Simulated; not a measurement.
## Nudged elastic band of C4H9NSi (part 2 of 2)

C4H9NSi, SMILES C=C=CC[SiH2]N; RKS B3LYP/STO-3G. It belongs to a series of runs on one base structure; here: band between the two ends.

Geometry of the input (Å):
```
C  -0.3946  -2.9981  -0.0396
C  0.2489  -1.8841  0.2230
C  0.8924  -0.7642  0.4780
C  1.0749  0.3935  -0.5203
Si 0.1010  1.9373  -0.0252
N  -1.6317  1.5750  -0.1751
H  0.1138  -3.8841  -0.4467
H  -1.4749  -3.1059  0.1356
H  1.3363  -0.6132  1.4770
H  2.1472  0.6482  -0.5733
H  0.7647  0.0650  -1.5230
H  0.5194  2.3270  1.3122
H  0.3917  3.0350  -0.9205
H  -2.2061  2.4018  0.1280
H  -1.9050  0.8160  0.4990
```

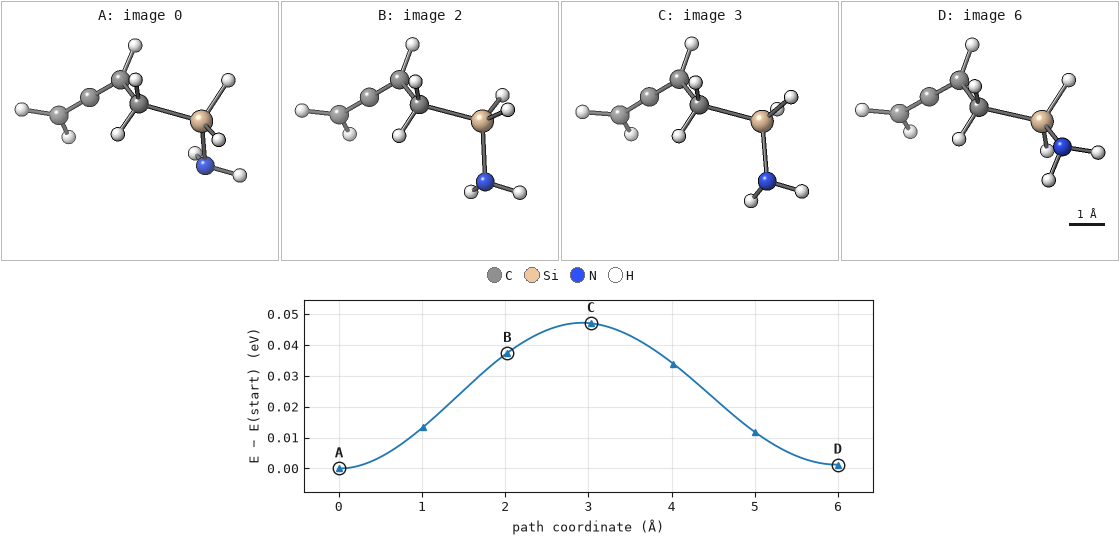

Images of the last band (counted from 0; ball-and-stick, seen at a tilt) above the energy along the path; the line is a cubic interpolation that uses the forces. The highest image is number 3, 0.047 eV above the start and 0.046 eV above the end (the climbing image); the end lies 0.001 eV above the start. The path is 5.99 Å long. The band converged in 26 iterations.

```
Total energy: -13498.11699888 eV, -496.0466503567 hartree
Atom 0 at    -0.147610    -3.143854     0.276911 Å, force     0.011979    -0.011833    -0.006209 eV/Å
Atom 1 at     0.494547    -1.998654     0.291209 Å, force    -0.012521     0.004401     0.005821 eV/Å
Atom 2 at     1.123207    -0.842061     0.303321 Å, force     0.010418     0.002793    -0.006218 eV/Å
Atom 3 at     0.801057     0.342742    -0.624771 Å, force    -0.003193     0.002672     0.005036 eV/Å
Atom 4 at    -0.044072     1.793048     0.264108 Å, force     0.000008     0.003197     0.000892 eV/Å
Atom 5 at    -1.507487     2.213146    -0.657311 Å, force    -0.000618    -0.002544     0.000102 eV/Å
Atom 6 at     0.179540    -3.991209    -0.343066 Å, force     0.001921     0.005560     0.000065 eV/Å
Atom 7 at    -1.044386    -3.319521     0.888786 Å, force    -0.000098     0.002187     0.001932 eV/Å
Atom 8 at     1.936805    -0.678593     1.030561 Å, force    -0.007695    -0.004778     0.001277 eV/Å
Atom 9 at     1.738757     0.695766    -1.084248 Å, force     0.001126    -0.005394    -0.003487 eV/Å
Atom 10 at     0.152321    -0.000724    -1.444590 Å, force    -0.005458    -0.000064     0.003468 eV/Å
Atom 11 at    -0.300884     1.417915     1.645196 Å, force    -0.000532     0.000456     0.000289 eV/Å
Atom 12 at     0.799946     2.966922     0.273677 Å, force     0.001669     0.000514     0.000073 eV/Å
Atom 13 at    -1.979846     3.046454    -0.221942 Å, force     0.002250     0.000004    -0.001802 eV/Å
Atom 14 at    -2.223793     1.447721    -0.568641 Å, force     0.000742     0.002827    -0.001238 eV/Å
Dipole moment:    -0.112233     0.076394     0.233627 e Å
this run last wrote the band of iteration 26 to [file]; this run last wrote the band within `neb.f_tol` of iteration 25 to [file]
```

**The last band as extended XYZ (Å, eV, eV/Å)**
```
15
Properties=species:S:1:pos:R:3:forces:R:3 image=0 energy=-13498.16380
C    -0.3946   -2.9981   -0.0396   -0.0016  -0.0024   0.0072
C     0.2489   -1.8841    0.2230    0.0042   0.0007  -0.0089
C     0.8924   -0.7642    0.4780   -0.0015   0.0031  -0.0010
C     1.0749    0.3935   -0.5203    0.0016  -0.0048   0.0056
Si    0.1010    1.9373   -0.0252    0.0008   0.0063   0.0012
N    -1.6317    1.5750   -0.1751    0.0029  -0.0045  -0.0057
H     0.1138   -3.8841   -0.4467   -0.0003   0.0031  -0.0002
H    -1.4749   -3.1059    0.1356    0.0002   0.0012  -0.0010
H     1.3363   -0.6132    1.4770   -0.0008  -0.0007  -0.0021
H     2.1472    0.6482   -0.5733   -0.0010   0.0003  -0.0001
H     0.7647    0.0650   -1.5230    0.0002  -0.0030  -0.0003
H     0.5194    2.3270    1.3122   -0.0009  -0.0008  -0.0016
H     0.3917    3.0350   -0.9205   -0.0004  -0.0019   0.0019
H    -2.2061    2.4018    0.1280   -0.0031   0.0033   0.0035
H    -1.9050    0.8160    0.4990   -0.0005   0.0001   0.0016
15
Properties=species:S:1:pos:R:3:forces:R:3 image=1 energy=-13498.15044
C    -0.3224   -3.0599    0.0687   -0.0058   0.0022  -0.0040
C     0.3246   -1.9302    0.2395   -0.0005  -0.0005   0.0052
C     0.9727   -0.7986    0.4186   -0.0025   0.0006   0.0017
C     0.9897    0.3836   -0.5664    0.0013   0.0001  -0.0009
Si    0.0789    1.9108    0.0860   -0.0026  -0.0007  -0.0044
N    -1.6362    1.7752   -0.3610    0.0010  -0.0035   0.0094
H     0.1385   -3.9289   -0.4226    0.0022  -0.0006  -0.0022
H    -1.3586   -3.1990    0.4098   -0.0037   0.0024  -0.0063
H     1.5558   -0.6575    1.3448   -0.0039   0.0018   0.0032
H     2.0400    0.6541   -0.7679    0.0048  -0.0002   0.0041
H     0.5432    0.0739   -1.5229    0.0051   0.0001  -0.0016
H     0.3218    2.0154    1.5160    0.0066   0.0067  -0.0007
H     0.5837    3.1124   -0.5395   -0.0030   0.0021  -0.0096
H    -2.1649    2.6208   -0.0265   -0.0014  -0.0061   0.0005
H    -2.0888    0.9771    0.1526    0.0025  -0.0044   0.0058
15
Properties=species:S:1:pos:R:3:forces:R:3 image=2 energy=-13498.12639
C    -0.2495   -3.1032    0.1687   -0.0043  -0.0096   0.0141
C     0.4000   -1.9663    0.2648    0.0139   0.0008  -0.0081
C     1.0553   -0.8287    0.3623   -0.0179  -0.0085   0.0189
C     0.9021    0.3690   -0.5911    0.0095  -0.0011  -0.0122
Si    0.0317    1.8634    0.1897    0.0020   0.0082   0.0039
N    -1.5888    1.9890   -0.5307   -0.0054  -0.0082  -0.0014
H     0.1443   -3.9543   -0.4053    0.0033  -0.0020  -0.0092
H    -1.2171   -3.2700    0.6639   -0.0109   0.0093  -0.0085
H     1.7715   -0.6954    1.1911   -0.0039   0.0100  -0.0006
H     1.9061    0.6740   -0.9293    0.0083   0.0003  -0.0015
H     0.3411    0.0583   -1.4852    0.0053  -0.0015  -0.0031
H     0.0348    1.7117    1.6358    0.0070   0.0015   0.0036
H     0.7274    3.0905   -0.1272   -0.0021   0.0061  -0.0075
H    -2.0917    2.8306   -0.1498   -0.0002   0.0000   0.0053
H    -2.1891    1.1804   -0.2285   -0.0045  -0.0052   0.0064
15
Properties=species:S:1:pos:R:3:forces:R:3 image=3 energy=-13498.11675
C    -0.1476   -3.1439    0.2769    0.0120  -0.0118  -0.0062
C     0.4945   -1.9987    0.2912   -0.0125   0.0044   0.0058
C     1.1232   -0.8421    0.3033    0.0104   0.0028  -0.0062
C     0.8011    0.3427   -0.6248   -0.0032   0.0027   0.0050
Si   -0.0441    1.7930    0.2641    0.0000   0.0032   0.0009
N    -1.5075    2.2131   -0.6573   -0.0006  -0.0025   0.0001
H     0.1795   -3.9912   -0.3431    0.0019   0.0056   0.0001
H    -1.0444   -3.3195    0.8888   -0.0001   0.0022   0.0019
H     1.9368   -0.6786    1.0306   -0.0077  -0.0048   0.0013
H     1.7388    0.6958   -1.0842    0.0011  -0.0054  -0.0035
H     0.1523   -0.0007   -1.4446   -0.0055  -0.0001   0.0035
H    -0.3009    1.4179    1.6452   -0.0005   0.0005   0.0003
H     0.7999    2.9669    0.2737    0.0017   0.0005   0.0001
H    -1.9798    3.0465   -0.2219    0.0022   0.0000  -0.0018
H    -2.2238    1.4477   -0.5686    0.0007   0.0028  -0.0012
15
Properties=species:S:1:pos:R:3:forces:R:3 image=4 energy=-13498.12988
C    -0.0365   -3.2329    0.2678    0.0135  -0.0268   0.0108
C     0.5471   -2.0568    0.2829   -0.0109   0.0131   0.0193
C     1.1078   -0.8655    0.2881   -0.0002  -0.0123  -0.0221
C     0.6652    0.3018   -0.6123    0.0008   0.0002  -0.0001
Si   -0.1145    1.7398    0.3469   -0.0027  -0.0010   0.0024
N    -1.3354    2.4862   -0.7118    0.0012   0.0096   0.0037
H     0.3066   -4.0483   -0.3859   -0.0037   0.0118   0.0069
H    -0.8942   -3.4689    0.9151    0.0115   0.0051  -0.0102
H     1.9455   -0.6626    0.9766    0.0031  -0.0029  -0.0043
H     1.5390    0.6706   -1.1749   -0.0092   0.0019   0.0052
H    -0.0578   -0.0707   -1.3535   -0.0009  -0.0008  -0.0050
H    -0.6506    1.2342    1.6001   -0.0056  -0.0028  -0.0015
H     0.8642    2.7575    0.6578   -0.0017  -0.0078   0.0036
H    -1.7537    3.3284   -0.2397    0.0039   0.0041  -0.0005
H    -2.1547    1.8362   -0.8279    0.0008   0.0087  -0.0079
15
Properties=species:S:1:pos:R:3:forces:R:3 image=5 energy=-13498.15214
C     0.0511   -3.2882    0.3038    0.0023   0.0031  -0.0015
C     0.5831   -2.0882    0.2733    0.0026  -0.0031   0.0052
C     1.1012   -0.8786    0.2317   -0.0002  -0.0006  -0.0019
C     0.5526    0.2725   -0.6301   -0.0028  -0.0007  -0.0015
Si   -0.2236    1.6579    0.4005   -0.0027  -0.0012   0.0015
N    -1.1290    2.7159   -0.7082    0.0082   0.0043  -0.0007
H     0.3767   -4.0889   -0.3757    0.0029  -0.0046  -0.0001
H    -0.7460   -3.5574    1.0119    0.0029  -0.0019   0.0068
H     1.9819   -0.6452    0.8539    0.0002   0.0014  -0.0037
H     1.3744    0.6902   -1.2350   -0.0033   0.0012  -0.0033
H    -0.1942   -0.1269   -1.3324   -0.0039  -0.0015  -0.0017
H    -1.0396    1.0591    1.4439   -0.0069  -0.0030  -0.0018
H     0.7942    2.4667    1.0321   -0.0006  -0.0049   0.0053
H    -1.5166    3.5398   -0.1814    0.0016   0.0048   0.0030
H    -1.9880    2.2204   -1.0591   -0.0003   0.0065  -0.0058
15
Properties=species:S:1:pos:R:3:forces:R:3 image=6 energy=-13498.16257
C     0.1503   -3.3385    0.3468    0.0009   0.0018   0.0006
C     0.6139   -2.1130    0.2626   -0.0015   0.0003  -0.0014
C     1.0710   -0.8814    0.1749    0.0010  -0.0018   0.0002
C     0.4274    0.2388   -0.6618    0.0029  -0.0028   0.0047
Si   -0.3500    1.5843    0.4176   -0.0016   0.0036  -0.0009
N    -0.8966    2.9008   -0.6480    0.0000   0.0003  -0.0018
H     0.4752   -4.1347   -0.3387    0.0001   0.0007  -0.0006
H    -0.5840   -3.6355    1.1096    0.0003   0.0005   0.0004
H     1.9759   -0.6012    0.7405   -0.0008  -0.0001  -0.0013
H     1.2011    0.6960   -1.3008    0.0013  -0.0006  -0.0001
H    -0.3320   -0.1952   -1.3291   -0.0026   0.0009  -0.0007
H    -1.4091    0.9831    1.2114   -0.0001  -0.0009  -0.0002
H     0.6293    2.1460    1.3196    0.0003  -0.0012  -0.0001
H    -1.2586    3.7022   -0.0707   -0.0008  -0.0007   0.0009
H    -1.7357    2.5975   -1.2049    0.0005  -0.0001   0.0004
```

**Results in brief**

| quantity | value |
| --- | --- |
| outcome | converged |
| highest image above the start | 0.047 eV |
| highest image above the end | 0.046 eV |
| wall time | 7.1 min |
| peak memory | 0.12 GiB |

**Remarks**

Whether the highest image is a saddle point, and of what order, was not checked.

Hardware used: one thread of Arm Neoverse V1. The host was shared with other jobs. The program was a development build.
